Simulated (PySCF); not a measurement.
**C9H14O2: density, localisation and related maps**

| atom | x (Å) | y (Å) | z (Å) |
| --- | --- | --- | --- |
| O | 2.0985 | -2.4913 | 0.7294 |
| C | 2.9195 | -1.6238 | 0.6285 |
| O | 2.7066 | -0.3980 | 0.1626 |
| C | 1.3832 | -0.0934 | -0.2634 |
| C | 1.2407 | 1.2252 | -1.0183 |
| C | -0.1182 | 1.4087 | -0.3053 |
| C | -1.3067 | 0.8547 | -1.0937 |
| C | -2.3407 | 0.1857 | -0.1951 |
| C | -1.7132 | -0.9670 | 0.5816 |
| C | -0.5949 | -0.4788 | 1.4972 |
| C | 0.3941 | 0.4289 | 0.7873 |
| H | 3.9883 | -1.7286 | 0.9101 |
| H | 0.9825 | -0.9554 | -0.8170 |
| H | 1.2537 | 1.1982 | -2.1181 |
| H | 1.9910 | 1.9458 | -0.6617 |
| H | -0.3415 | 2.4249 | 0.0548 |
| H | -0.9536 | 0.1050 | -1.8245 |
| H | -1.7620 | 1.6615 | -1.6905 |
| H | -2.7582 | 0.9251 | 0.5131 |
| H | -3.1869 | -0.1747 | -0.8018 |
| H | -1.3169 | -1.7118 | -0.1318 |
| H | -2.4750 | -1.4937 | 1.1778 |
| H | -1.0463 | 0.0889 | 2.3301 |
| H | -0.0609 | -1.3305 | 1.9469 |
| H | 0.9866 | 1.0005 | 1.5208 |

Geometry: PBE0-D3(BJ)/def2-SVP.

Level of theory: PBE0/pcSseg-1, SCF density, gas phase, non-relativistic in PySCF 2.14.0.

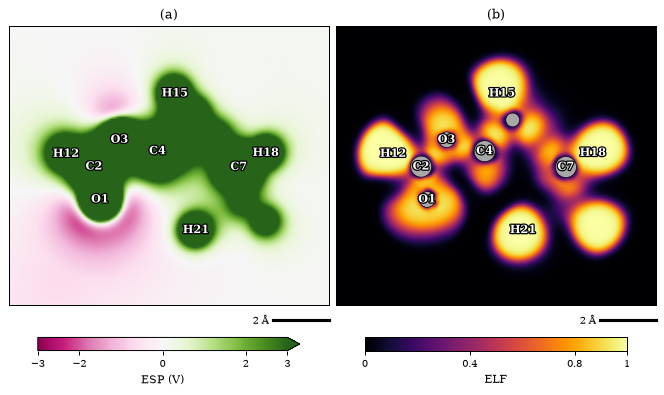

Figure 1. (a) electrostatic potential; (b) ELF on the plane of atoms O1, C2 and O3. Grey discs cover the atomic cores in the ELF map.

### Read the bonding off the picture.

- The section cuts through O, C and H sites.
- C–O (1.20 Å): the ELF peaks at about 0.85 between the atoms: a short, multiple covalent bond.
- C–H (1.11 Å): the ELF climbs to about 1 towards the hydrogen, as it does in any bond to H: an ordinary covalent bond to hydrogen.
- C–O (1.33 Å): the ELF peaks at about 0.90 between the atoms: a shared but strongly polarised pair.
- The ELF also peaks beside O1 and O3, away from the bonds: lone-pair regions.
- In this plane, outside the dense part of the molecule, the potential is most negative (−2.1 V) near O1.

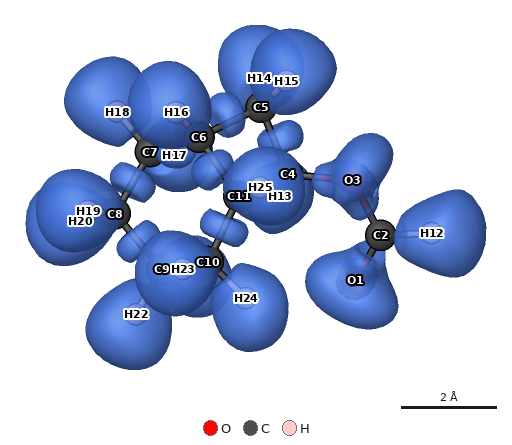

Figure 2. Isosurface of the electron localisation function at 0.75 (blue), seen across its widest extent. Core shells and regions of very low density are left out.

### What do the ELF domains correspond to?

At this value the surface marks out nine regions between bonded C–C atoms (shared pairs), 14 regions around hydrogen nuclei and two regions on O in which the atom's valence shell and bonds are merged. Along the contacts the grid gives the following. C–C (1.52 Å): the ELF peaks at about 0.95 between the atoms; localised, covalent bonding.

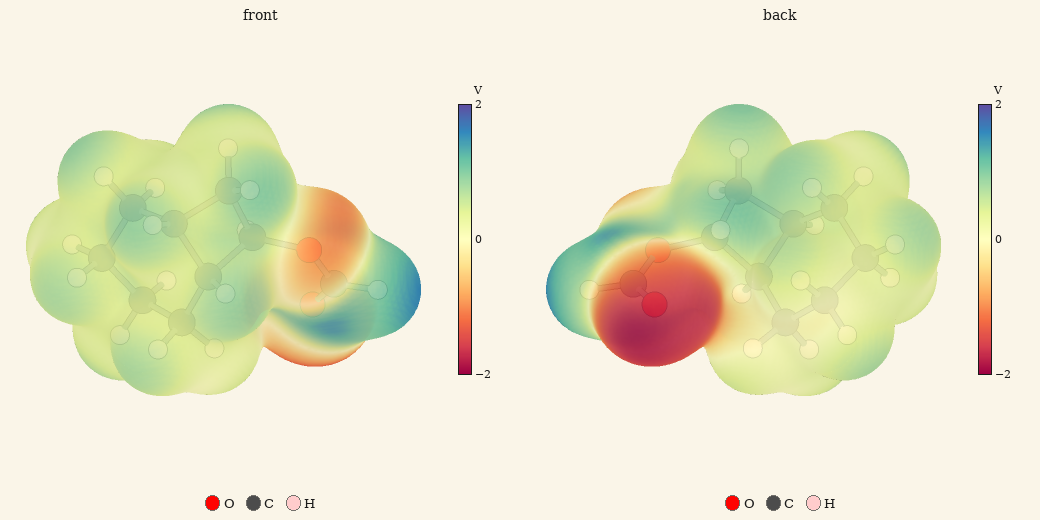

Figure 3. The molecular electrostatic potential painted on the density surface at 0.004 e/bohr³, seen from the front and from behind; the colour scale runs from red (negative) to blue (positive).

### Where is the surface potential most negative and most positive?

The most negative region (about −1.8 V) lies over O1, the most positive (about +1.5 V) over H12. O1 is a likely acceptor of a hydrogen bond.

Cost: the PBE0/pcSseg-1 NMR shielding run behind this (25 atoms in its input) needed 35 s (wall time) on 2 threads of Intel Xeon 6975P-C, with a peak memory of 2 GiB. The host was shared with other jobs, which can slow a run.
